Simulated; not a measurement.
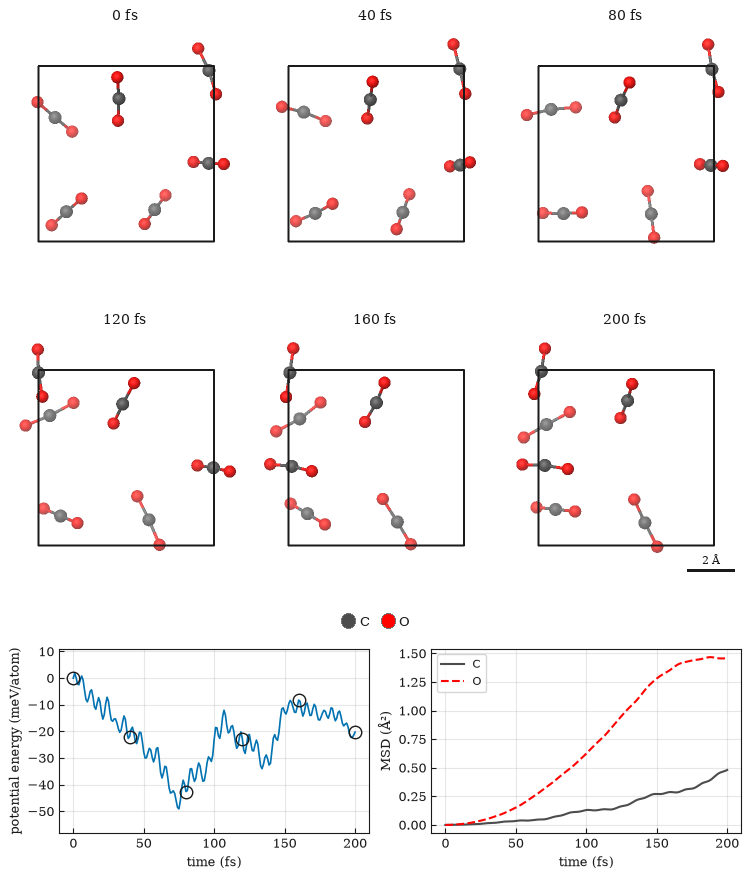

First-principles dynamics of a periodic cell with 6 CO2 at 1.007 g/cm³, 200 fs long. It starts from the last geometry of an earlier run, with fresh velocities. Frames and the history of the run. The picture is a ball-and-stick view of the simulation cell, seen along the a axis. Atoms that leave the cell re-enter on the other side.

Level of theory: DFT PBE-D3(BJ), scalar-relativistic, plane waves, PAW. Run with plane-wave cutoff 150 eV; k-point mesh 1 × 1 × 1; Fermi-Dirac smearing 0.05 eV; constant energy (NVE); velocities drawn for 400 K; time step 1 fs.

Input
```yaml
crystal:
  lattice:
    - [7.580467, 0.0, 0.0]
    - [0.0, 7.580467, 0.0]
    - [0.0, 0.0, 7.580467]
  atoms:
    - { symbol: C, position: [0.08861013, 0.6580336, 0.1772225] }
    - { symbol: O, position: [0.21135284, 0.60117847, 0.09603894] }
    - { symbol: O, position: [-0.02168551, 0.71946751, 0.25954613] }
    - { symbol: C, position: [0.03940936, 0.09048307, 0.70239831] }
    - { symbol: O, position: [0.1185438, -0.00999473, 0.79018698] }
    - { symbol: O, position: [-0.04797613, 0.18782602, 0.62205051] }
    - { symbol: C, position: [0.67479821, 0.45430079, 0.81022993] }
    - { symbol: O, position: [0.77187116, 0.44515751, 0.93166953] }
    - { symbol: O, position: [0.59024727, 0.44870035, 0.6839638] }
    - { symbol: C, position: [0.54305274, -0.03312204, -0.02977367] }
    - { symbol: O, position: [0.47626302, -0.09400419, 0.09563275] }
    - { symbol: O, position: [0.60693778, 0.00763761, -0.16479173] }
    - { symbol: C, position: [0.48879471, 0.96569221, 0.44117918] }
    - { symbol: O, position: [0.62072184, 1.05177108, 0.43754559] }
    - { symbol: O, position: [0.36553062, 0.87910848, 0.44920241] }
    - { symbol: C, position: [0.1075467, 0.15496309, 0.16569534] }
    - { symbol: O, position: [-0.00133705, 0.07111173, 0.08893652] }
    - { symbol: O, position: [0.21482835, 0.24170107, 0.24122711] }
basis:
  ecutwfc: 150.0
kpoints:
  mp_grid: { grid: [1, 1, 1] }
hamiltonian:
  xc: pbe
  dispersion: d3bj
scf:
  occupations: { method: fermi_dirac, width: 0.05 }
  lower_state_search: "off"
  max_iter: 69
md:
  timestep: 1
  n_steps: 200
  ensemble: nve
  temperature: 400.0
  initial_velocities: maxwell_boltzmann
  seed: 781287
```

Launched with:
```bash
dft run input.yaml --threads 1 --pin off --max-ram 3072MiB --backend cpu --events-out ev --progress --plain --runs-dir out
```

> Describe the run.

The mean temperature in the second half is 549 K (standard deviation 53 K). The potential energy still changes at the end, so equilibrium isn't shown. The potential energy in the second half lies on average 18.4 meV per atom below the first frame. Root-mean-square distances from the starting positions over the second half, with the common drift of all atoms taken out: O 1.09 Å, C 0.51 Å. The heavy atoms stay within a fraction of a molecule's size of their starting places; so short a run doesn't tell a liquid from a solid. The plane-wave cutoff is below what these potentials need, so energies and forces are off.

Limits of the set-up: the cutoff lies below the recommended one; the periodic images lie only 7.6 Å apart, so the values are limited by the cell's size.

The PBE-D3(BJ) dynamics run behind this (18 atoms in its input) took 1.8 min (wall time) on one thread of Arm Neoverse V1, with a peak memory of 0.27 GiB. The host was shared, and the program was a development build.
